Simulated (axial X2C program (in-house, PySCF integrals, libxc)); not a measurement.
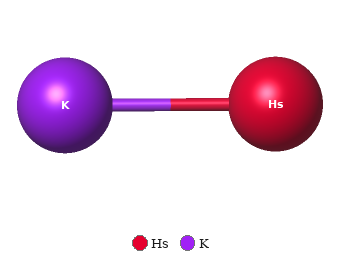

**Figure 1.** The molecule at the reference distance of 3.292 Å.

**HsK⁻: relativistic diatomic calculation**

System: HsK⁻, single determinant with Ω = 3.
Method: PBE0, two-component X2C with atomic mean-field Coulomb and Gaunt terms, Hs dyall-av2z, K dyall-av2z (cores contracted) (axial X2C program (in-house, PySCF integrals, libxc)).

### Input file
```
{"zs": [108, 19], "q": -1, "bas": ["dyall-av2z", "dyall-av2z"], "levels": ["PBE0", "HF", "BP86", "r2SCAN0"], "cc": false, "r0": 3.3, "npts": 10, "nst": 2, "ntry": 6}
```

The line is the task of a batch: nuclear charges, charge, bases, the levels to run, a first guess of the distance and further settings. This report covers PBE0 with spin-orbit coupling. The log is that of the reference distance 3.292 Å.

Hardware: 1 thread of Arm Neoverse N1, 54 GiB of memory available, shared host.

The run was one of a batch that the task file lists, launched with:
```bash
python <driver script> task.json out
```

### Log
```
two-component X2C + atomic mean field  PBE0
basis functions 227  fitting functions 1205  grid points 5807
iter        total energy     max residual
   1     -43378.345881876     7.02e-01
   2     -43378.346939017     2.33e-04
   3     -43378.346939180     1.31e-03
   4     -43378.346940490     2.02e-04
   5     -43378.346940544     6.55e-05
   6     -43378.346940573     6.38e-05
   7     -43378.346940588     2.46e-05
   8     -43378.346940603     3.90e-05
   9     -43378.346940616     7.47e-06
  10     -43378.346940626     1.19e-05
  11     -43378.346940631     6.77e-06
converged
one-electron -59076.98577117  Coulomb 16125.53417792  exact exchange -171.94632932  xc functional -530.10894800  nuclear repulsion 329.85165152  atomic mean-field constant -54.69172158
```

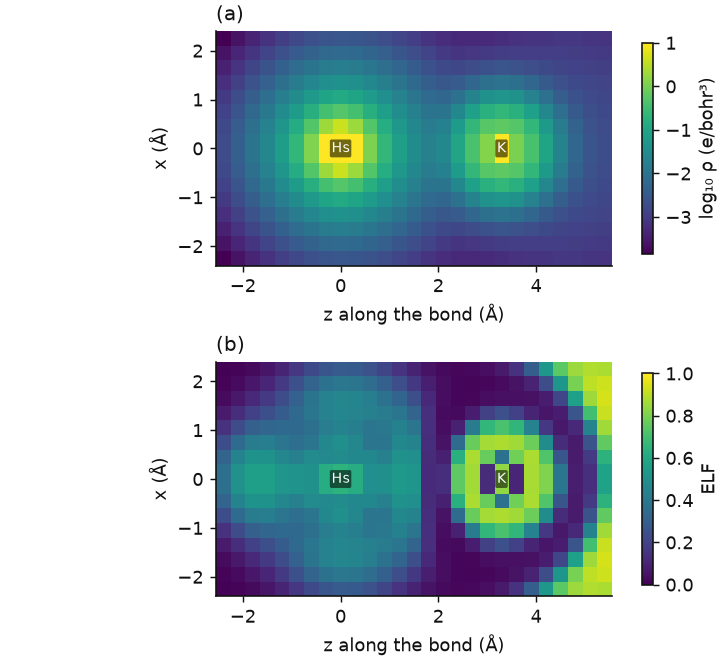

**Figure 2.** (a) electron density on a logarithmic scale; (b) electron localisation function, in a plane that holds the axis, at 3.29 Å, on points 0.3 Å apart (one half computed, the other mirrored); the structure near the nuclei is finer than these points.

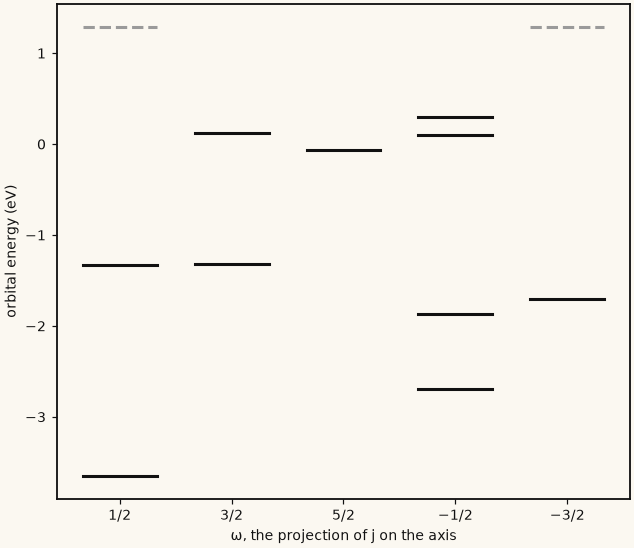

**Figure 3.** Orbital energies near the frontier at 3.29 Å, filled (solid) and empty (dashed). The highest filled spinor (−1/2; 43 % Hs d, 32 % K s) lies at 0.30 eV, the lowest empty one (1/2; 99 % K p) at 1.29 eV. A filled level above zero is held only by the finite basis .

### Outcome

```
   quantity                                        value
    outcome  not converged in a step after the SCF shown
  wall time                                         18 s
peak memory                                     0.52 GiB
```

### What went wrong

The SCF whose log is shown converged, but a later step did not. The run therefore gave no full result.
